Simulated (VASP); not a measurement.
# Tc: surface energy and work function by face, part 2 of 5

How do surface energy, work function and relaxation of Tc depend on the face?

VASP 6.6.1; PBE; plane waves and PAW (Tc).

So far. Step 3 (The bulk reference, job self-consistent run, k-mesh …): The run ends at a pressure of -0.73 GPa.

## Step 4: Surface relaxation, 8 atoms, face Tc(0001)

System of this step: Tc(0001). The cell holds 8 atoms: 8 Tc. Its edges and angles: a = 2.745 Å, b = 2.745 Å, c = 30.353 Å, α = 90.0°, β = 90.0°, γ = 60.0°. It derives from Tc. 8 layers of hcp Tc, cut at this functional's lattice. Vacuum lies along c.

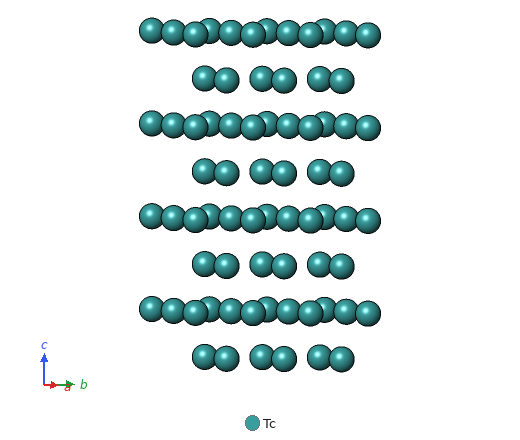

The cell of this step (technetium teal). 2×3×1 cells are drawn. Some periodic images of atoms are drawn too.

All atoms relax at the fixed cell.

The input, INCAR:

```
SYSTEM = Tc
PREC = Normal
ENCUT = 320
EDIFF = 1E-05
NELM = 120
ISMEAR = 1
SIGMA = 0.15
LREAL = .FALSE.
ALGO = Fast
GGA = PE
NBANDS = 36
LASPH = .TRUE.
LORBIT = 11
LWAVE = .FALSE.
LCHARG = .FALSE.
KPAR = 4
IBRION = 2
NSW = 40
ISIF = 2
EDIFFG = -0.03
POTIM = 0.4
MAXMIX = 40
```

The input, POSCAR:

```
Tc
1.0
    2.7446112931      0.0000000000      0.0000000000
    1.3723056466      2.3769031033      0.0000000000
    0.0000000000      0.0000000000     30.3533393926
Tc
8
Direct
    0.6666666700      0.6666666700      0.2470897800
    0.0000000000      0.0000000000      0.3193498400
    0.6666666700      0.6666666700      0.3916099100
    0.0000000000      0.0000000000      0.4638699700
    0.6666666700      0.6666666700      0.5361300300
    0.0000000000      0.0000000000      0.6083900900
    0.6666666700      0.6666666700      0.6806501600
    0.0000000000      0.0000000000      0.7529102200
```

The input, KPOINTS:

```
Automatic mesh
0
Gamma
15 15 1
0 0 0
```

The projector-augmented-wave data sets are Tc (PBE family, release 64).

The run is started by

```console
$ mpirun -np 4 vasp_std
```

The program printed:

```text
[banner, memory and clock lines left out]
running    4 mpi-ranks, on    1 nodes
 distrk:  each k-point on    1 cores,    4 groups
 distr:  one band on    1 cores,    1 groups

 POSCAR found type information on POSCAR Tc
 POSCAR found :  1 types and       8 ions
 LDA part: xc-table for (Slater+PW92), standard interpolation
 POSCAR, INCAR and KPOINTS ok, starting setup
 FFT: planning ... GRIDC
 FFT: planning ... GRID_SOFT
 FFT: planning ... GRID
 WAVECAR not read
 entering main loop
       N       E                     dE             d eps       ncg     rms          rms(c)
DAV:   1     0.206472245278E+03    0.20647E+03   -0.19323E+04  1984   0.910E+02
DAV:   2    -0.647476466599E+02   -0.27122E+03   -0.25675E+03  2384   0.219E+02
DAV:   3    -0.863986102777E+02   -0.21651E+02   -0.20581E+02  3056   0.517E+01
DAV:   4    -0.875628270658E+02   -0.11642E+01   -0.10917E+01  2972   0.113E+01
DAV:   5    -0.876382762128E+02   -0.75449E-01   -0.70956E-01  3116   0.233E+00    0.438E+01
RMM:   6    -0.122103108092E+03   -0.34465E+02   -0.86674E+01  2837   0.339E+01    0.253E+01
RMM:   7    -0.172773159959E+03   -0.50670E+02   -0.18167E+02  3089   0.510E+01    0.301E+01
RMM:   8    -0.122265240208E+03    0.50508E+02   -0.46371E+01  2273   0.201E+01    0.305E+01
RMM:   9    -0.975087064082E+02    0.24757E+02   -0.11515E+01  2244   0.980E+00    0.232E+01
RMM:  10    -0.894611953554E+02    0.80475E+01   -0.14536E+01  2497   0.939E+00    0.171E+01
RMM:  11    -0.819589669025E+02    0.75022E+01   -0.10701E+01  2551   0.793E+00    0.716E+00
RMM:  12    -0.820352020344E+02   -0.76235E-01   -0.18363E+00  2758   0.335E+00    0.625E+00
RMM:  13    -0.814625857982E+02    0.57262E+00   -0.10116E+00  2530   0.230E+00    0.467E+00
RMM:  14    -0.809988731910E+02    0.46371E+00   -0.12290E+00  2512   0.257E+00    0.196E+00
RMM:  15    -0.809417187273E+02    0.57154E-01   -0.45993E-01  2791   0.150E+00    0.953E-01
RMM:  16    -0.809791463729E+02   -0.37428E-01   -0.41748E-02  2231   0.602E-01    0.121E+00
RMM:  17    -0.809685064268E+02    0.10640E-01   -0.69847E-02  2307   0.654E-01    0.120E+00
RMM:  18    -0.809407577512E+02    0.27749E-01   -0.96160E-02  2583   0.717E-01    0.441E-01
RMM:  19    -0.809404290592E+02    0.32869E-03   -0.23111E-02  2814   0.346E-01    0.325E-01
RMM:  20    -0.809380421244E+02    0.23869E-02   -0.34398E-03  2238   0.173E-01    0.867E-02
RMM:  21    -0.809381087117E+02   -0.66587E-04   -0.14379E-03  2684   0.728E-02    0.579E-02
RMM:  22    -0.809380760942E+02    0.32618E-04   -0.67629E-04  2414   0.470E-02    0.275E-02
RMM:  23    -0.809381969503E+02   -0.12086E-03   -0.29584E-04  2115   0.500E-02    0.552E-02
RMM:  24    -0.809381448749E+02    0.52075E-04   -0.30894E-04  2240   0.371E-02    0.292E-02
RMM:  25    -0.809381469979E+02   -0.21229E-05   -0.73291E-05  1473   0.192E-02
   1 F= -.80938147E+02 E0= -.80939818E+02  d E =-.809381E+02
 curvature:   0.00 expect dE= 0.000E+00 dE for cont linesearch  0.000E+00
 trial: gam= 0.00000 g(F)=  0.283E+00 g(S)=  0.000E+00 ort = 0.000E+00 (trialstep = 0.100E+01)
 search vector abs. value=  0.283E+00
 bond charge predicted
       N       E                     dE             d eps       ncg     rms          rms(c)
DAV:   1    -0.811417977703E+02   -0.20365E+00   -0.35913E+01  1960   0.236E+01    0.160E+00
RMM:   2    -0.815976860307E+02   -0.45589E+00   -0.15705E+00  2164   0.473E+00    0.376E+00
RMM:   3    -0.814712734675E+02    0.12641E+00   -0.34069E-01  2270   0.206E+00    0.304E+00
RMM:   4    -0.811720825732E+02    0.29919E+00   -0.53659E-01  2270   0.197E+00    0.702E-01
RMM:   5    -0.811674952317E+02    0.45873E-02   -0.11906E-01  2582   0.893E-01    0.230E-01
RMM:   6    -0.811693387714E+02   -0.18435E-02   -0.26033E-02  2636   0.408E-01    0.215E-01
RMM:   7    -0.811672325473E+02    0.21062E-02   -0.55384E-03  2093   0.291E-01    0.145E-01
RMM:   8    -0.811670776845E+02    0.15486E-03   -0.21272E-03  2340   0.143E-01    0.744E-02
RMM:   9    -0.811668643460E+02    0.21334E-03   -0.16377E-03  2181   0.149E-01    0.861E-02
RMM:  10    -0.811667305270E+02    0.13382E-03   -0.32200E-04  2205   0.643E-02    0.581E-02
RMM:  11    -0.811667275495E+02    0.29775E-05   -0.26048E-04  2332   0.391E-02    0.432E-02
RMM:  12    -0.811666919116E+02    0.35638E-04   -0.10996E-04  1896   0.285E-02    0.174E-02
RMM:  13    -0.811666962019E+02   -0.42903E-05   -0.38369E-05  1418   0.167E-02
   2 F= -.81166696E+02 E0= -.81168612E+02  d E =-.228549E+00
[...]
3 F= -.81229132E+02 E0= -.81230492E+02  d E =-.290985E+00
[...]
4 F= -.81229241E+02 E0= -.81230617E+02  d E =-.291094E+00
[...]
5 F= -.81243895E+02 E0= -.81245349E+02  d E =-.146538E-01
[...]
6 F= -.81245070E+02 E0= -.81246573E+02  d E =-.158294E-01
[...]
7 F= -.81245076E+02 E0= -.81246584E+02  d E =-.158352E-01
 curvature:  -0.77 expect dE=-0.443E-03 dE for cont linesearch -0.207E-05
 ZBRENT: bracketing found
 ZBRENT: accuracy reached
 trial: gam=-0.00022 g(F)=  0.572E-03 g(S)=  0.000E+00 ort =-0.237E-03 (trialstep = 0.124E+01)
 search vector abs. value=  0.572E-03
 bond charge predicted
       N       E                     dE             d eps       ncg     rms          rms(c)
DAV:   1    -0.812454062834E+02   -0.33215E-03   -0.10860E-01  2024   0.131E+00    0.842E-02
RMM:   2    -0.812453904355E+02    0.15848E-04   -0.14331E-03  2012   0.213E-01    0.253E-02
RMM:   3    -0.812454260564E+02   -0.35621E-04   -0.55853E-04  2281   0.893E-02    0.243E-02
RMM:   4    -0.812454484208E+02   -0.22364E-04   -0.17822E-04  2292   0.427E-02    0.245E-02
RMM:   5    -0.812454501174E+02   -0.16966E-05   -0.21046E-05  1233   0.183E-02
   8 F= -.81245450E+02 E0= -.81246932E+02  d E =-.374064E-03
 trial-energy change:   -0.000374  1 .order   -0.000352   -0.000707    0.000004
 step:   1.2292(harm=  1.2292)  dis= 0.00256  next Energy=   -81.245428 (dE=-0.352E-03)
 reached required accuracy - stopping structural energy minimisation
```

Elapsed: 3.1 min, on 4 MPI ranks of AMD EPYC 7R43, shared host; peak memory 0.65 GiB; 9.9 min of CPU time.

From OUTCAR (step 4):

```text
  LATTYP: Found a hexagonal cell.
 ALAT       =     2.7446112931
 C/A-ratio  =    11.0592488885

 Subroutine GETGRP returns: Found 12 space group operations
 (whereof  6 operations were pure point group operations)

The static configuration has the point symmetry C_3v.
 The point group associated with its full space group is D_3d.

 Found     27 irreducible k-points:

   k-points           NKPTS =     27   k-points in BZ     NKDIM =     27   number of bands    NBANDS=     36

   dimension x,y,z NGX =    12 NGY =   12 NGZ =  140
   dimension x,y,z NGXF=    24 NGYF=   24 NGZF=  280

   ENCUT  =  320.0 eV  23.52 Ry    4.85 a.u.   4.00  4.00 44.27*2*pi/ulx,y,z

   NELECT =      56.0000    total number of electrons

 E-fermi :   5.7005

 k-point     1 :       0.0000    0.0000    0.0000
  band No.  band energies     occupation
    ...
     26       4.5056      2.00000
     27       4.5056      2.00000
     28       4.6695      2.00000
     29       4.6695      2.00000
     30       5.0120      2.00000
     31       5.8645     -0.06459
     32       5.8645     -0.06459
     33       6.0319     -0.00767
     34       6.2440     -0.00000
     35       6.2441     -0.00000
    ...

 k-point     2 :       0.0667   -0.0000    0.0000
  band No.  band energies     occupation
    ...
     27       4.6086      2.00000
     28       4.6178      2.00000
     29       4.7774      2.00000
     30       5.0321      2.00000
     31       5.6833      1.19269
     32       5.8003      0.10578
     33       5.8130      0.04793
     34       6.0995     -0.00110
     35       6.1923     -0.00004
     36       6.4260     -0.00000

  Total       -2.7308392     -2.7308392      0.0801518     -0.0000000     -0.0000000     -0.0000000
  in kB      -22.0957071    -22.0957071      0.6485228     -0.0000000     -0.0000000     -0.0000000
  external PRESSURE =     -14.5142971 kB  Pullay stress =       0.0000000 kB

  energy-cutoff  :      320.00
  volume of cell :      198.02
      direct lattice vectors                 reciprocal lattice vectors
     2.744611293  0.000000000  0.000000000     0.364350319 -0.210357755  0.000000000
     1.372305647  2.376903103  0.000000000     0.000000000  0.420715509  0.000000000
     0.000000000  0.000000000 30.353339393     0.000000000  0.000000000  0.032945304

 POSITION                                       TOTAL-FORCE (eV/Angst)
 -----------------------------------------------------------------------------------
      2.74461      1.58460      7.57386         0.000000     -0.000000      0.000962
      0.00000      0.00000      9.60090        -0.000000     -0.000000     -0.025207
      2.74461      1.58460     11.93168        -0.000000     -0.000000     -0.017278
      0.00000      0.00000     14.02431        -0.000000      0.000000     -0.012322
      2.74461      1.58460     16.32903         0.000000      0.000000      0.012322
      2.74461      0.00000     18.42166         0.000000      0.000000      0.017278
      2.74461      1.58460     20.75244        -0.000000     -0.000000      0.025207
      2.74461      0.00000     22.77948         0.000000      0.000000     -0.000962
 -----------------------------------------------------------------------------------
    total drift:                               -0.000002     -0.000001     -0.000000

  FREE ENERGIE OF THE ION-ELECTRON SYSTEM (eV)
  ---------------------------------------------------
  free  energy   TOTEN  =       -81.2454501174 eV

  energy  without entropy=      -81.2498960851  energy(sigma->0) =      -81.24693211

 total charge
# of ion       s       p       d       tot
------------------------------------------
    1        0.579   0.548   5.474   6.601
    2        0.587   0.743   5.454   6.783
    3        0.581   0.720   5.430   6.730
    4        0.584   0.714   5.453   6.751
    5        0.584   0.714   5.453   6.751
    6        0.581   0.720   5.430   6.730
    7        0.587   0.743   5.454   6.783
    8        0.579   0.548   5.474   6.601
--------------------------------------------------
tot          4.661   5.449  43.622  53.732

[... 1 part as in an earlier step ...]

[... 7 further parts left out ...]
```

The run keeps the 12 symmetry operations of its start, so it cannot find a distortion of lower symmetry.

Relaxation path:

| step | energy less that of the first step (eV) | largest force (eV/Å) |
| --- | --- | --- |
| 1 | 0.0000 | 1.4033 |
| 2 | -0.2285 | 0.7066 |
| 3 | -0.2910 | 0.4422 |
| 4 | -0.2911 | 0.4396 |
| 5 | -0.3057 | 0.1369 |
| 6 | -0.3069 | 0.0494 |
| 7 | -0.3069 | 0.0538 |
| 8 | -0.3073 | 0.0252 |

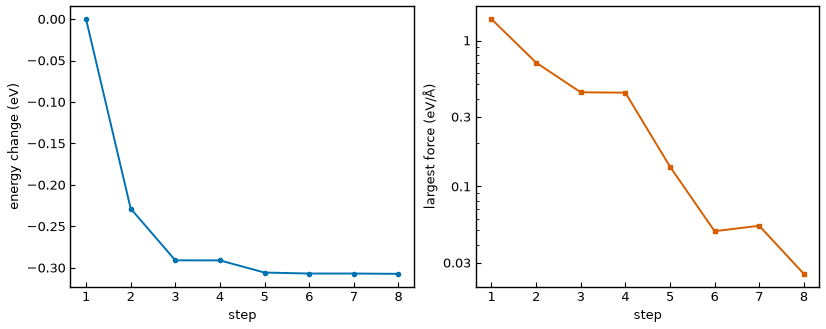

Energy and largest force along the relaxation.

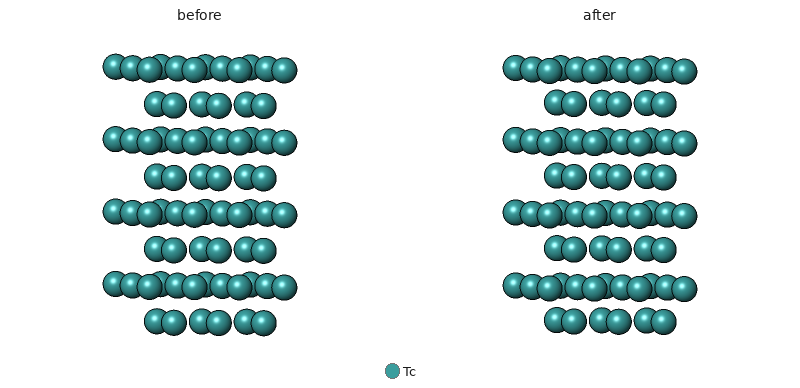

The structure before and after the relaxation, drawn at the same scale.

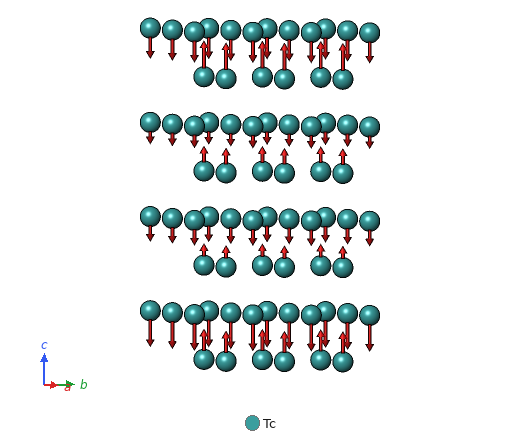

Displacements in the relaxation, exaggerated; the longest in the cell stands for 0.09 Å. 2×3×1 cells are drawn. Some periodic images of atoms are drawn too.

The atoms that moved most (Å):

| atom | dx | dy | dz | length |
| --- | --- | --- | --- | --- |
| Tc7 | 0.000 | 0.000 | 0.092 | 0.092 |
| Tc2 | 0.000 | 0.000 | -0.092 | 0.092 |
| Tc1 | 0.000 | 0.000 | 0.074 | 0.074 |
| Tc8 | 0.000 | 0.000 | -0.074 | 0.074 |
| Tc4 | 0.000 | 0.000 | -0.056 | 0.056 |
| Tc5 | 0.000 | 0.000 | 0.056 | 0.056 |
| Tc3 | 0.000 | 0.000 | 0.045 | 0.045 |
| Tc6 | 0.000 | 0.000 | -0.045 | 0.045 |

The relaxed structure:

```
Tc
1.0
     2.74461    0.00000    0.00000
     1.37231    2.37690    0.00000
     0.00000    0.00000   30.35334
Tc
8
Direct
  0.66667 0.66667 0.24952
  0.00000 0.00000 0.31630
  0.66667 0.66667 0.39309
  0.00000 0.00000 0.46204
  0.66667 0.66667 0.53796
  0.00000 0.00000 0.60691
  0.66667 0.66667 0.68370
  0.00000 0.00000 0.75048
```

This step gave:

| Property | Result |
| --- | --- |
| electronic cycles | 72 |
| electrons | 56 |
| free energy (TOTEN) | -81.2455 eV |
| energy at zero smearing | -81.2469 eV |
| Fermi energy | 5.700 eV |

The run ended after 8 ionic steps, 0.307 eV below its first step, once the forces on the free atoms met EDIFFG = -0.03.

(Part 2 of 5 ends here.)

[Lines on the potential files, build, host, timing and source positions are cut from VASP's logs without a mark.]

[Logs are printed without paths, hosts, clocks, repeated set-up lines and the standing remarks that a program may print on its own settings, such as how far it seeks lower states.]

[Hosts, paths, dates, database ids (printed as entryN), source tags and the programs' standing remarks are cut or masked in the printed files.]

[Runs that stopped without an error message from VASP are left out.]

[In band tables of VASP the shares of atoms and orbitals are scaled to a sum of 1 inside the atoms' spheres.]
